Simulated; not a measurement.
# Mo4S8 sheet: levels of theory, part 2 of 2

Aim: for Mo4S8 sheet, compare levels of theory; the runs are relaxing the atoms and single point.

DFT PBE+D3(BJ), scalar-relativistic, plane waves, PAW, and further levels as typed in the inputs.

### 5 Single point: r2SCAN

It takes the final geometry of step 2.

input.yaml

```yaml
crystal:
  lattice:
    - [3.16, 0.0, 0.0]
    - [-1.58, 2.736640276, 0.0]
    - [0.0, 0.0, 66.9420000073]
  atoms:
    - { symbol: S, position: [0.6666666667, 0.3333333333, 0.1367271488] }
    - { symbol: Mo, position: [0.3333333333, 0.6666666667, 0.160101258] }
    - { symbol: S, position: [0.6666666667, 0.3333333333, 0.1834512348] }
    - { symbol: S, position: [0.3333333333, 0.6666666667, 0.2270890632] }
    - { symbol: Mo, position: [0.6666666667, 0.3333333333, 0.2504284916] }
    - { symbol: S, position: [0.3333333333, 0.6666666667, 0.2737687239] }
    - { symbol: S, position: [0.6666666667, 0.3333333333, 0.3173549353] }
    - { symbol: Mo, position: [0.3333333333, 0.6666666667, 0.3406951676] }
    - { symbol: S, position: [0.6666666667, 0.3333333333, 0.3640345961] }
    - { symbol: S, position: [0.3333333333, 0.6666666667, 0.4076724244] }
    - { symbol: Mo, position: [0.6666666667, 0.3333333333, 0.4310224012] }
    - { symbol: S, position: [0.3333333333, 0.6666666667, 0.4543965105] }
  periodic: [true, true, false]
scf:
  occupations: { method: gaussian, width: 0.01 }
  n_extra_bands: 8
output:
  eigenvalues: true
  eigenstates:
    kpoints:
      - [0.0, 0.0, 0.0]
      - [0.016667, 0.016667, 0.0]
      - [0.033333, 0.033333, 0.0]
      - [0.05, 0.05, 0.0]
      - [0.066667, 0.066667, 0.0]
      - [0.1, 0.1, 0.0]
      - [0.133333, 0.133333, 0.0]
      - [0.166667, 0.166667, 0.0]
      - [0.2, 0.2, 0.0]
      - [0.233333, 0.233333, 0.0]
      - [0.25, 0.25, 0.0]
      - [0.266667, 0.266667, 0.0]
      - [0.283333, 0.283333, 0.0]
      - [0.3, 0.3, 0.0]
      - [0.316667, 0.316667, 0.0]
      - [0.333333, 0.333333, 0.0]
      - [0.35, 0.35, 0.0]
      - [0.366667, 0.366667, 0.0]
      - [0.383333, 0.383333, 0.0]
      - [0.4, 0.4, 0.0]
      - [0.025, 0.0, 0.0]
      - [0.05, 0.0, 0.0]
      - [0.075, 0.0, 0.0]
      - [0.1, 0.0, 0.0]
      - [0.5, 0.0, 0.0]
      - [0.5, 0.0, 0.0]
    top_band: c6
    e_range: [-2, 3]
  write_density: true
  write_potential: true
  elf: true
  volumetric_format: npy
kpoints:
  mp_grid: { grid: [10, 10, 1] }
hamiltonian:
  xc: r2scan
```

Launch:

```sh
$ dft run input.yaml --threads 8 --pin off --max-ram 32768MiB --backend cpu --events-out ev --progress --plain --runs-dir out
```

Log:

```text
Warning: RAYON_NUM_THREADS=8 ignored (pool sized by the plan → 8); use --threads N
scf.n_extra_bands = 8 over 52 filled bands (N_el = 104.0): the run solves 60 bands
Engine: dft, x86_64-unknown-linux-gnu
Pseudopotentials: kind: paw
Pseudopotential: S, paw, valence charge 6, recommended cutoff 500 eV (meta_gga), S.paw
Pseudopotential: Mo, paw, valence charge 14, recommended cutoff 500 eV (meta_gga), Mo.paw
Functional definition: r2SCAN
  parameter k0 = 0.174
  parameter k1 = 0.065
  parameter a1 = 4.9479
  exchange = r2scan_x(k0 = k0, k1 = k1, a1 = a1)
  correlation = r2scan_c
Crystal: 12 atoms, lattice volume = 578.900 Å³
Basis set: ecut = 500 eV, 14585 PW (Γ), exchange–correlation on 96×96×2000 points (64 copies of the dense FFT grid, shifted against one another)
Bands: 60, of which v1, the nominal top of the filled ones, is band 52 counted from 1 (51 counted from 0)
Symmetry: 12 space group operations
Space group: P-3m1 (ITA 164), of the structure as read, at distance tolerance 8.3e-5 Å
k-points: 14 of 100
Non-local potential: S, projectors of the file, l = 0: 2, l = 1: 2, l = 2: 2
Non-local potential: Mo, projectors of the file, l = 0: 3, l = 1: 2, l = 2: 2, l = 3: 1
PAW form: soft (Blöchl's): semilocal exchange-correlation on the pseudo side does not see the compensation charge
PAW frozen core: S, regenerated for the run's functional (the file was generated under x = pbe(κ = 0.804, μ = 0.2195149727645171), c = pbe(β = 0.06672455060314922))
PAW frozen core: Mo, regenerated for the run's functional (the file was generated under x = pbe(κ = 0.804, μ = 0.2195149727645171), c = pbe(β = 0.06672455060314922))
PAW one-centre angular grid: S, 302 points (default); XC on 160 Gauss nodes
PAW one-centre angular grid: Mo, 590 points (default); XC on 160 Gauss nodes
Initial density: superposition of atomic densities (neutral atoms: chi_scale 0, normalization atom), corrected by the library's trained network
Initial wavefunctions: pseudopotential atomic-orbital guess
Functional: x = r2scan, c = r2scan; τ floored in thin density (d = 2e-4 eV/Å³)
SCF iter   1: F=—  HF=-27128.298127 eV  |F-HF|=—  |Δ(HF+E_count)|=         —  Δρ=6.34e-3  dr2=3.78e-1  dr2_τ=2.06e-1  ethr=1.77e-3  ⟨swp⟩=11.4  Hψ=5236  notcnv=0
preconditioner: auto → Resta (q_TF=auto, 2.049 Å⁻¹)  ε∞=3.7  [insulator: Δε(μ)=1.015 eV  Ē_g=7.988 eV  σ=0.010 eV  W_gap=1.00  n_scr=42 (ndim 8)  ℏωp=13.1 eV  f_vac=0.630  D(μ)=0.00/eV (n_scr^D=0)  ε∞_Penn≈3.7  vacuum switching on, ρ_ref=4.6e-3 e/Å³]
SCF iter   2: F=—  HF=-27128.474242 eV  |F-HF|=—  |Δ(HF+E_count)|=   1.76e-1  Δρ=3.89e-3  dr2=1.37e-1  dr2_τ=2.03e-2  ethr=3.63e-4  ⟨swp⟩=4.6  Hψ=2273  notcnv=0  defer=36
SCF iter   3: F=—  HF=-27128.467075 eV  |F-HF|=—  |Δ(HF+E_count)|=   7.17e-3  Δρ=2.31e-3  dr2=1.32e-2  dr2_τ=9.36e-4  ethr=1.31e-4  ⟨swp⟩=4.4  Hψ=1654  notcnv=0  defer=38
SCF iter   4: F=—  HF=-27128.477354 eV  |F-HF|=—  |Δ(HF+E_count)|=   1.03e-2  Δρ=4.15e-4  dr2=2.16e-3  dr2_τ=1.52e-4  ethr=1.27e-5  ⟨swp⟩=5.5  Hψ=2365  notcnv=0  defer=36
SCF iter   5: F=—  HF=-27128.477631 eV  |F-HF|=—  |Δ(HF+E_count)|=   2.77e-4  Δρ=1.85e-4  dr2=8.86e-4  dr2_τ=4.12e-5  ethr=2.08e-6  ⟨swp⟩=3.7  Hψ=1711  notcnv=0  defer=36
SCF iter   6: F=—  HF=-27128.477575 eV  |F-HF|=—  |Δ(HF+E_count)|=   5.66e-5  Δρ=6.92e-5  dr2=8.93e-5  dr2_τ=7.00e-7  ethr=8.52e-7  ⟨swp⟩=3.1  Hψ=1444  notcnv=0  defer=36
SCF iter   7: F=—  HF=-27128.477072 eV  |F-HF|=—  |Δ(HF+E_count)|=   5.02e-4  Δρ=1.65e-5  dr2=6.04e-6  dr2_τ=2.71e-7  ethr=8.59e-8  ⟨swp⟩=3.2  Hψ=1732  notcnv=0  defer=36
SCF iter   8: F=—  HF=-27128.477073 eV  |F-HF|=—  |Δ(HF+E_count)|=   4.00e-7  Δρ=8.60e-6  dr2=4.08e-7  dr2_τ=5.42e-8  ethr=5.81e-9  ⟨swp⟩=3.2  Hψ=1769  notcnv=0  defer=36
SCF iter   9: F=-27128.477073 eV  HF=-27128.477073 eV  |F-HF|=1.66e-8  |Δ(HF+E_count)|=   2.00e-7  Δρ=2.43e-6  dr2=9.86e-8  dr2_τ=1.43e-8  ethr=9.62e-11  ⟨swp⟩=14.6  Hψ=3993  notcnv=0
SCF 1 converged in 9 iterations: F = -27128.477073 eV  dr2 = 9.86e-8
NSCF: frozen V_eff on 26 k-points
WARN: The output density's exchange-correlation potential varies sharply where the density is thin. Do not read a vacuum level from v_tot or v_xc, or from such a field of the output density. On a cell that repeats whose density bears no net charge and no dipole along the vacuum's axis use v_es (v_loc + v_h of the components); under efield.dipole_correction with no amplitude use v_es + v_field, which holds any external_charges[].barrier, or the levels of the report's work_function block, which leave it out; under a non-zero efield.amplitude the vacuum is tilted and has no level; on a cell that repeats and bears such a dipole with no correction it is tilted too, and efield.dipole_correction with no amplitude gives each side of its ramp a level where efield: is served; in a cell that repeats whose density bears a net charge (total_charge, or a fill off its count) it is curved and has none; of a slab under crystal.periodic whose density bears no net charge use v_es, which has a level on each side, short of where the two are joined; of another it falls or rises all the way out and has none; of a slab beside external_charges read slab_vacuum_level instead, which it has where they leave it neutral. The grid or the basis barely resolves most such structure, and the values can differ between equally converged runs; as a rule a tighter scf.convergence.dr2_threshold does not remove it. Where the density itself ripples (under the LDA too) a higher basis.ecutwfc lessens it. The files hold the spikes' plane waves up to the density's cutoff. Files: v_tot_of_output_density and the like, and their columns of v_z.tsv (output.write_potential); v_xc_of_output_density and the like, and their columns of v_comp_z.tsv (output.write_potential_components). Measured: with its Gaussian average of σ = 0.25 Å subtracted twice, the exchange-correlation potential is over 0.1 eV at 29628 of the grid points where the equally averaged density (valence and model cores) is under 1e-3 e/Å³, and 0.361 eV at the most among them, at an averaged density of 1.6e-9 e/Å³. The input density's (outcome.potential() and, of a run that writes arrays, v_tot and v_xc) is over 0.1 eV, so measured, at 532 points of its own thin density, 0.287 eV at the most. See output.write_potential in the manual, Limitations
SCF converged after 9 iterations
Free energy (F): -27128.477073 eV
Harris-Foulkes:  -27128.477073 eV  (|F-HF|=1.66e-8)
Internal energy: -27128.477073 eV  (E = F + TS)
E sigma→0 (E₀):  -27128.477073 eV
Fermi energy:    -4.890288 eV
--- Per-component energies (eV) ---
  E_band       = -2391.192595
  E_kinetic    = 2621.137320
  E_local      = -1005419.638461  (includes V_loc(G=0)·N_el)
  E_nonlocal   = 793.988684
  E_hartree    = 500956.135260
  E_xc         = -1451.378363
  E_vxc        = -1785.328631  (∫ρ·V_xc dr)
  E_paw        = -17743.418332  (= ΣΔE_a)
  E_vpaw       = -616.680933  (= ΣTr[D̂ρ^β])
  E_aug_tail   = 0.000033  (compensation charges beyond the density's cutoff)
  E_vtau       = 103.097651  (kinetic-family band-sum trace: ∫τ·v_τ [+ j·A + Jᵃ·Aᵃ] dr)
  E_ewald      = 493116.459736
  E_core_change = -1.762949  (= ΣΔE_core)
  E_smearing   = -0.000000  (= −TS)
  E_closure    = 0.000000  (closes the sum)
  Σ components = -27128.477073   (vs F -27128.477073, Δ=0.00e0)
--- Band table (eV; the first three rows and the last of 14) ---
  k-point 0: bands = ["-68.9485", "-68.9485", "-68.9465", "-68.9465", "-42.3594", "-42.3593", "-42.3566", "-42.3566", "-42.1224", "-42.1224", "-42.1224", "-42.1224", "-42.1188", "-42.1188", "-42.1188", "-42.1188", "-21.1677", "-21.0798", "-20.9692", "-20.8829", "-19.8591", "-19.6972", "-19.5291", "-19.4090", "-12.6106", "-12.3233", "-11.9421", "-11.6025", "-8.9979", "-8.9074", "-8.9074", "-8.8985", "-8.8985", "-8.8814", "-8.8814", "-8.8808", "-8.8808", "-8.4558", "-7.7753", "-7.7650", "-7.7650", "-7.7411", "-7.7411", "-7.7175", "-7.7175", "-7.7091", "-7.7091", "-7.0721", "-6.4899", "-5.9629", "-5.6172", "-5.4214", "-3.1852", "-3.1852", "-3.1771", "-3.1771", "-3.1570", "-3.1570", "-3.1449", "-3.1449"]
  k-point 1: bands = ["-68.9442", "-68.9442", "-68.9422", "-68.9422", "-42.3509", "-42.3509", "-42.3482", "-42.3482", "-42.1643", "-42.1643", "-42.1606", "-42.1606", "-42.1319", "-42.1319", "-42.1282", "-42.1282", "-21.0091", "-20.9225", "-20.8127", "-20.7267", "-19.7849", "-19.6286", "-19.4681", "-19.3543", "-12.4346", "-12.1535", "-11.7757", "-11.4329", "-9.3277", "-9.2487", "-9.2327", "-9.2120", "-9.2090", "-8.8975", "-8.7501", "-8.7370", "-8.7191", "-8.7173", "-8.5180", "-8.3347", "-8.0111", "-7.9846", "-7.9588", "-7.9487", "-7.5884", "-7.4992", "-7.2681", "-6.8469", "-6.5007", "-6.0758", "-5.8465", "-5.7317", "-3.3098", "-3.2997", "-3.2992", "-3.2915", "-3.2905", "-3.2232", "-3.2218", "-3.1845"]
  k-point 2: bands = ["-68.9329", "-68.9329", "-68.9309", "-68.9309", "-42.3287", "-42.3287", "-42.3260", "-42.3260", "-42.2727", "-42.2727", "-42.2688", "-42.2688", "-42.1566", "-42.1566", "-42.1529", "-42.1529", "-20.5671", "-20.4853", "-20.3799", "-20.2958", "-19.5783", "-19.4385", "-19.3003", "-19.2051", "-12.0217", "-11.7715", "-11.4270", "-11.1040", "-10.0030", "-9.9800", "-9.9516", "-9.8533", "-9.8322", "-9.5695", "-9.3419", "-9.2360", "-8.5457", "-8.5186", "-8.4868", "-8.4695", "-8.3268", "-8.3011", "-8.2804", "-8.2753", "-7.6697", "-7.5336", "-7.2921", "-6.9950", "-6.7104", "-6.5813", "-6.5320", "-6.5271", "-3.9356", "-3.7990", "-3.6047", "-3.5844", "-3.5101", "-3.4201", "-3.4029", "-3.3498"]
  k-point 13: bands = ["-68.8984", "-68.8984", "-68.8964", "-68.8964", "-42.4610", "-42.4610", "-42.4568", "-42.4568", "-42.3669", "-42.3669", "-42.3629", "-42.3629", "-42.2606", "-42.2606", "-42.2582", "-42.2582", "-18.7981", "-18.7812", "-18.7591", "-18.7319", "-18.7107", "-18.6905", "-18.6732", "-18.6711", "-11.8732", "-11.8179", "-11.7522", "-11.7069", "-11.3918", "-11.3102", "-11.2425", "-11.2334", "-10.2560", "-10.2435", "-10.1997", "-10.1724", "-10.0149", "-9.9621", "-9.8979", "-9.6880", "-9.5405", "-9.2763", "-9.1736", "-9.0998", "-8.4290", "-8.4250", "-8.2652", "-8.0938", "-6.3685", "-6.3183", "-6.2597", "-6.2170", "-4.2003", "-4.1720", "-4.1445", "-4.1293", "-3.3722", "-3.1006", "-2.7747", "-2.5845"]
```

Run time: 19 s. Hardware: 8 threads of Intel Xeon Platinum 8375C at 2.90GHz (Ice Lake), shared host; peak memory 3.4 GiB.

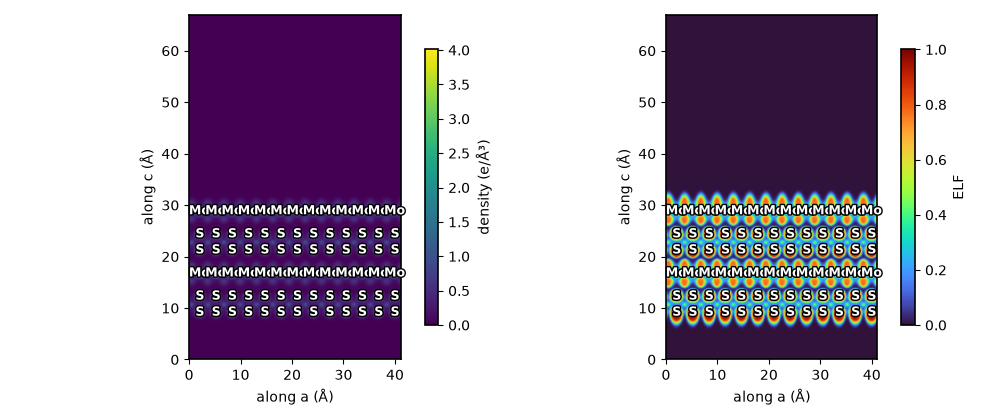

Density (left) and ELF (right) in a lattice plane of the grid's cell (edges 3.16 and 66.94 Å, at 0.333 of the third edge), which holds S and Mo. Only atoms in the plane are labelled; the density scale stops at 4.01 e/Å³. Both are smooth fields of the valence electrons: close to the nuclei they are not physical.

The highest ELF values outside the cores: 0.96 beside S, off the lines to its neighbours, 0.9 Å from S; 0.87 on the S–Mo line, 0.8 Å from S; 0.48 between the atoms, 1.8 Å from Mo.

### 6 Single point: PBE with spin-orbit coupling

It takes the final geometry of step 2.

Edit input.yaml of step 5 so:

```diff
@@ -54,6 +54,2 @@
     e_range: [-2, 3]
-  write_density: true
-  write_potential: true
-  elf: true
-  volumetric_format: npy
 kpoints:
@@ -61,2 +57,6 @@
 hamiltonian:
-  xc: r2scan
+  xc: pbe
+  pseudopotentials: { kind: paw_fr }
+magnetization:
+  noncollinear: true
+  spin_orbit: true
```

Launch:

```sh
$ dft run input.yaml --threads 8 --pin off --max-ram 32768MiB --backend cpu --events-out ev --progress --plain --runs-dir out
```

Log (excerpt; [...] marks lines left out):

```text
Warning: RAYON_NUM_THREADS=8 ignored (pool sized by the plan → 8); use --threads N
scf.n_extra_bands = 8 over 104 filled bands (N_el = 104.0): the run solves 112 bands
[...]
Pseudopotentials: kind: paw_fr
Pseudopotential: S, paw_fr, valence charge 6, recommended cutoff 420 eV (normal), S.paw#standard-fr
Pseudopotential: Mo, paw_fr, valence charge 14, recommended cutoff 420 eV (normal), Mo.paw#standard-fr
[... 1 set-up line as earlier in the session ...]
[...]
non-collinear run that drives no moment, with spin-orbit: no starting moment large enough to seed its density (crystal.atoms[].spin), no starting occupations that ask for one, no magnetisation constraint and no magnetic field, so the semilocal B_xc is pinned to zero
Crystal: 12 atoms, lattice volume = 578.900 Å³
Basis set: ecut = 420 eV, 11179 PW (Γ)
Bands: 112, of which v1, the nominal top of the filled ones, is band 104 counted from 1 (103 counted from 0)
[...]
Absolute magnetization: 0.0000 μB (∫|m|)
  site 0: m = (+0.0000, +0.0000, +0.0000) μB, |m| = 0.0000 μB  (R = 0.99 Å)
  site 1: m = (+0.0000, +0.0000, +0.0000) μB, |m| = 0.0000 μB  (R = 0.99 Å)
  site 2: m = (+0.0000, +0.0000, +0.0000) μB, |m| = 0.0000 μB  (R = 0.99 Å)
  site 3: m = (+0.0000, +0.0000, +0.0000) μB, |m| = 0.0000 μB  (R = 0.99 Å)
  site 4: m = (+0.0000, +0.0000, +0.0000) μB, |m| = 0.0000 μB  (R = 0.99 Å)
  site 5: m = (+0.0000, +0.0000, +0.0000) μB, |m| = 0.0000 μB  (R = 0.99 Å)
  site 6: m = (+0.0000, +0.0000, +0.0000) μB, |m| = 0.0000 μB  (R = 0.99 Å)
  site 7: m = (+0.0000, +0.0000, +0.0000) μB, |m| = 0.0000 μB  (R = 0.99 Å)
  site 8: m = (+0.0000, +0.0000, +0.0000) μB, |m| = 0.0000 μB  (R = 0.99 Å)
  site 9: m = (+0.0000, +0.0000, +0.0000) μB, |m| = 0.0000 μB  (R = 0.99 Å)
  site 10: m = (+0.0000, +0.0000, +0.0000) μB, |m| = 0.0000 μB  (R = 0.99 Å)
  site 11: m = (+0.0000, +0.0000, +0.0000) μB, |m| = 0.0000 μB  (R = 0.99 Å)
Free energy (F): -27055.757544 eV
[...]
E sigma→0 (E₀):  -27055.757544 eV
Fermi energy:    -4.767087 eV
[...]
--- Band table (eV; the first three rows and the last of 14) ---
[...]
```

It took 2 min on 8 threads of Intel Xeon Platinum 8375C at 2.90GHz (Ice Lake), shared host; peak memory 7.1 GiB.

### 7 Single point: HSE06, no spin, mesh 6×6×1

It takes the final geometry of step 2.

Edit input.yaml of step 6 so:

```diff
@@ -55,8 +55,4 @@
 kpoints:
-  mp_grid: { grid: [10, 10, 1] }
+  mp_grid: { grid: [6, 6, 1] }
 hamiltonian:
-  xc: pbe
-  pseudopotentials: { kind: paw_fr }
-magnetization:
-  noncollinear: true
-  spin_orbit: true
+  xc: hse06
```

Launch:

```sh
$ dft run input.yaml --threads 8 --pin off --max-ram 32768MiB --backend cpu --events-out ev --progress --plain --runs-dir out
```

Log (excerpt; [...] marks lines left out):

```text
Warning: RAYON_NUM_THREADS=8 ignored (pool sized by the plan → 8); use --threads N
scf.n_extra_bands = 8 over 52 filled bands (N_el = 104.0): the run solves 60 bands
[...]
[... 3 set-up lines as earlier in the session ...]
Functional definition: HSE06
[...]
Crystal: 12 atoms, lattice volume = 578.900 Å³
Basis set: ecut = 420 eV, 11179 PW (Γ)
Bands: 60, of which v1, the nominal top of the filled ones, is band 52 counted from 1 (51 counted from 0)
[... 2 set-up lines as earlier in the session ...]
k-points: 7 of 36
[...]
SCF iter   1: F=—  HF=-27051.001852 eV  |F-HF|=—  |Δ(HF+E_count)|=         —  Δρ=3.59e-3  dr2=1.20e-1  ethr=1.77e-3  ⟨swp⟩=7.0  Hψ=2098  notcnv=0
[...]
SCF 2 stopped early in 10 iterations: F = -27063.129964 eV  dr2 = 3.29e-5
hybrid outer 1: dexx = +4.905e-2 eV, tail = 1.94e-4 eV
[...]
Frozen-core exchange: fock
[...]
SCF iter   8: F=-27063.130118 eV  HF=-27063.130118 eV  |F-HF|=1.70e-8  |Δ(HF+E_count)|=   1.32e-7  Δρ=9.24e-7  dr2=2.14e-8  ethr=1.91e-11  ⟨swp⟩=5.6  Hψ=1447  notcnv=0
[...]
hybrid outer 2: dexx = +5.996e-5 eV, tail = 1.70e-7 eV, Δε = 1.19e-2 eV (about 3.00e-4 eV left of the loop's levels)
NSCF: frozen V_eff on 26 k-points
hybrid SCF converged: 2 outer / 18 inner (+10 warm-up), last move |dexx| = 6.00e-5 eV, tail = 1.70e-7 eV
Stability not checked: this state was not tested for a lower state beside it, because the functional holds exact exchange (a hybrid, or Hartree-Fock), whose exchange loop this test does not read (fock_operator; see scf.lower_state_search)
Free energy (F): -27063.130120 eV
Frozen-core exchange: fock
[...]
E sigma→0 (E₀):  -27063.130120 eV
Fermi energy:    -4.930180 eV
[...]
--- Band table (eV; the first three rows and the last of 7) ---
[...]
  the weakly bound empty levels are not read free of the cell's end (exact_exchange)
```

Wall time 11 min (8 threads of Intel Xeon Platinum 8375C at 2.90GHz (Ice Lake), shared host); peak memory 12 GiB.

### 8 The runs side by side

This closing draws on all 2 parts.

```
step                         level   k mesh  energy (eV)  gap on the mesh (eV)    time
   2                    PBE+D3(BJ)  10×10×1   -27055.890                  0.95    24 s
   3                           LDA  10×10×1   -26339.351                  0.88    10 s
   4                           PBE  10×10×1   -27051.044                  0.95    11 s
   5                        r2SCAN  10×10×1   -27128.477                  1.06    19 s
   6  PBE with spin-orbit coupling  10×10×1   -27055.758                  0.95   2 min
   7                         HSE06    6×6×1   -27063.130                  1.47  11 min
```

Totals of different systems or levels have different zeros; only balanced differences at one level mean anything.

What this shows: The rows set the runs side by side; convergence of the settings was not tested in this session.
